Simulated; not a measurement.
# Bands of WTeSe along high-symmetry lines

A single layer of WTeSe with a hexagonal cell, 3.5 Å from its lowest to its highest nuclei, with a = 3.396 Å in the plane. The plot shows bands calculated with the PBE functional (a plane-wave cutoff of 420 eV and 6 × 6 × 1 k-points). Dots are the computed points. Zero is the top of the valence band.

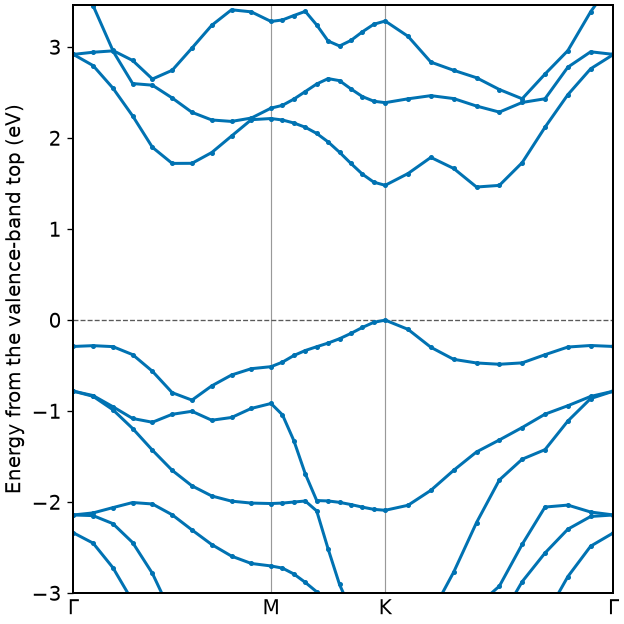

On the lines shown, the highest filled state is at K, the lowest empty one between K and Γ (about 40 % of the way from K). The gap between them is 1.46 eV and indirect; the smallest vertical gap is 1.48 eV, at K. PBE as a rule gives too small a gap, so the measured one is probably larger. Spin–orbit coupling is left out.

Cost of the run (SCF and bands, PBE, TeWSe, 3 atoms, k-mesh 6×6×1, cutoff 420 eV): 2.6 s of wall time on 8 threads of Arm Neoverse V2, shared host.
